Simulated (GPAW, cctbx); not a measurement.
# What bonds do to a routine refinement of AlFe₃C

AlFe₃C, cubic, space group Pm3̄m (No. 221), with a = 3.765 Å. X-ray intensities were simulated from a PBE density from GPAW (a 550 eV cutoff and 6 × 6 × 6 k-points), with known thermal motion and noise (60,000 counts for the strongest reflection, and 1.5 % on top), and then refined in cctbx with spherical atoms, as is usual. The goodness of fit tells how far the misfit exceeds the noise, for three ranges of the data; d is the spacing of the reflecting planes.

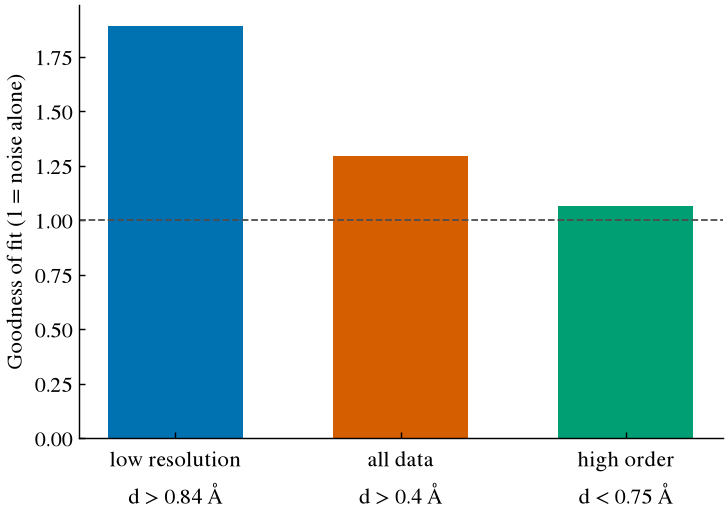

With the low-resolution data alone the goodness of fit is 1.9, with the high-order data 1.1. Electrons moved by bonding scatter mostly to low angles, and spherical atoms can't follow them there. In all three fits the displacement parameters stay within 5 % or three standard uncertainties of the true ones.

```
          data  unique reflections  goodness of fit  R1 (%)
low resolution                  21             1.89    0.46
      all data                 120             1.30    0.42
    high order                  94             1.06    0.43
```

The structure is taken as given: this run doesn't tell whether it is the form that the compound takes at room conditions.

Measured cost of the runs behind these results (AlFe3C), on shared hosts:

| program | run | level | atoms | k-mesh | cutoff | hardware | runs | wall time |
| --- | --- | --- | --- | --- | --- | --- | --- | --- |
| GPAW | SCF and density | PBE, spin-polarised | 5 | 6×6×6 | 550 eV | 4 MPI ranks of AMD EPYC 9R14 (Zen 4) | 1 | 15 s |
| cctbx | simulated reflections | – | – | – | – | 1 thread of AMD EPYC 9R14 (Zen 4) | 1 | 0.25 s |
| cctbx | refinement | – | – | – | – | 1 thread of AMD EPYC 9R14 (Zen 4) | 3 | 0.5 to 0.52 s each |

Each time is that of one step. Some steps read the files of earlier runs, which need not all be listed here.
